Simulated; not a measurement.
**C8H14Ga2: density, localisation and related maps**

```xyz
24

Ga    0.7778   -1.1987   -0.1666
C     2.3150   -1.3274    1.0741
C     0.1111   -2.3978   -1.5935
C    -0.9107   -0.7385    1.0446
C    -1.6311   -1.3192    1.8700
Ga   -0.7783    1.1979    0.1669
C    -2.3188    1.3351   -1.0688
C    -0.1033    2.3930    1.5934
C     0.9061    0.7360   -1.0490
C     1.6246    1.3145   -1.8777
H     2.3641   -0.4270    1.7167
H     3.2623   -1.4079    0.5039
H     2.2109   -2.2205    1.7224
H    -0.1472   -3.3898   -1.1716
H    -0.7938   -1.9664   -2.0636
H     0.8865   -2.5322   -2.3742
H    -2.2621   -1.8256    2.5923
H    -2.2310    2.2481   -1.6914
H    -2.3530    0.4528   -1.7369
H    -3.2663    1.3829   -0.4956
H     0.7716    1.9348    2.0943
H    -0.8928    2.5709    2.3511
H     0.2048    3.3669    1.1626
H     2.2535    1.8183   -2.6034
```

Geometry: PBE-D4/def2-SVP.

Method: RKS PBE0-D4/def2-TZVP.

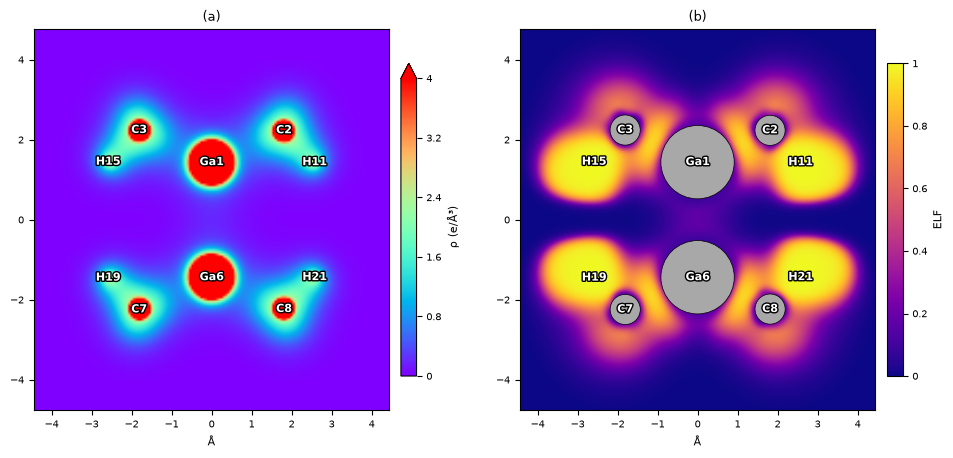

Figure 1. (a) total electron density; (b) ELF on the plane of atoms C2, Ga1 and C3. Grey discs cover the atomic cores in the ELF map.

Interpret the plot.

Atoms in the plane: Ga, C and H.
C–Ga (1.98 Å): ρ is about 0.77 e/Å³ halfway; the ELF peaks at about 0.90 in the valence shell of C, 0.7 Å from its nucleus, and is about 0.60 at the midpoint.
C–H (1.11 Å): the density is about 1.9 e/Å³ at the midpoint; the ELF climbs to about 1 towards the hydrogen, as it does in any bond to H (an ordinary covalent bond to hydrogen).

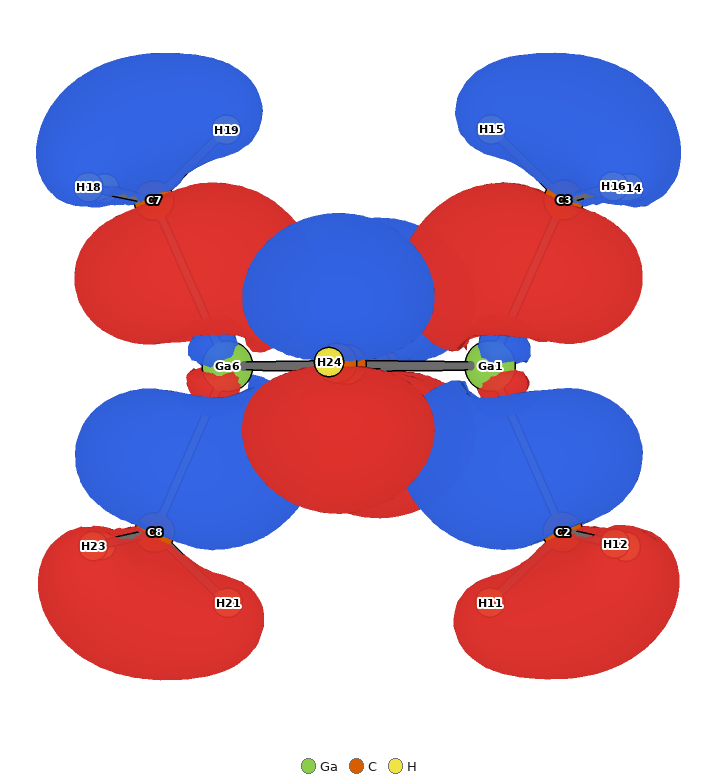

Figure 2. The HOMO at ±0.05 Å⁻³ᐟ² (red and blue are the two phases), seen across its widest extent.

Where does this orbital lie, and at what energy?

Its weight (Hirshfeld) is mainly on C7 (about 10 %), C3 (about 10 %), C8 (about 10 %), C2 (about 10 %), C10 (about 10 %) and C5 (about 10 %). Its energy is −7.28 eV.

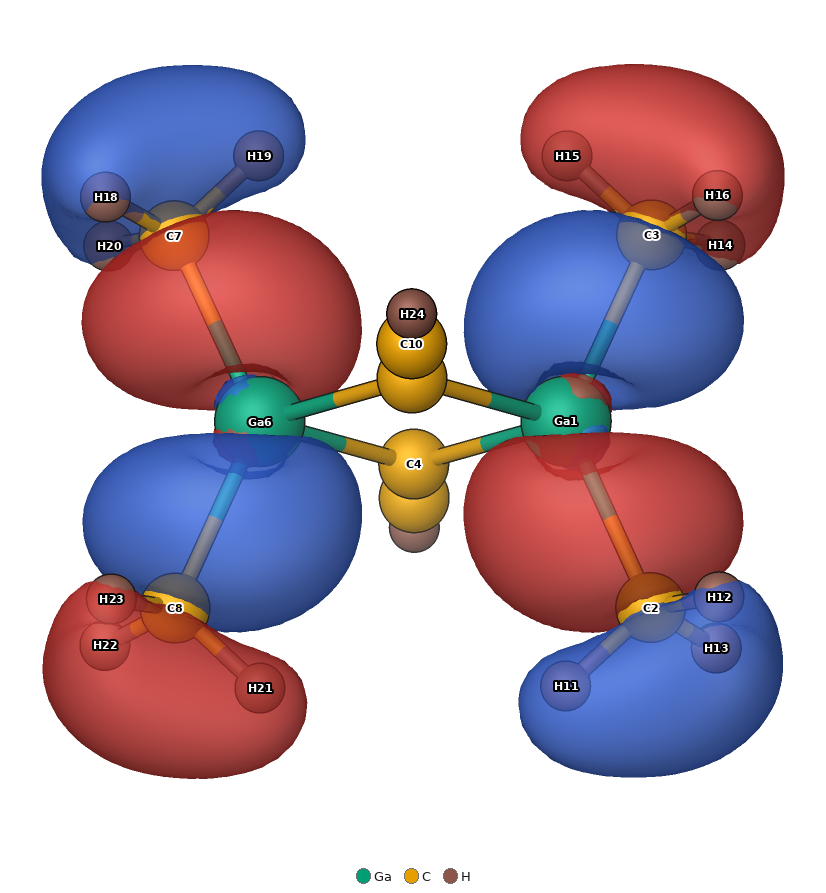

Figure 3. The HOMO−1 at ±0.06 Å⁻³ᐟ² (blue and red are the two phases), seen at a tilt.

Where does this orbital lie, and at what energy?

It lies mainly on C2 (about 15 %), C3 (about 15 %), C8 (about 15 %), C7 (about 15 %), Ga1 (about 10 %) and Ga6 (about 10 %). Its energy is −7.52 eV.

The PBE0-D4/def2-TZVP single point behind this (24 atoms in its input) took 21 s on 4 threads of Arm Neoverse V2. The command was `dft run in.yaml --threads 4 --pin off --events-out ev --progress --plain --max-ram 6963MiB`. The host was shared, and the program was a development build.
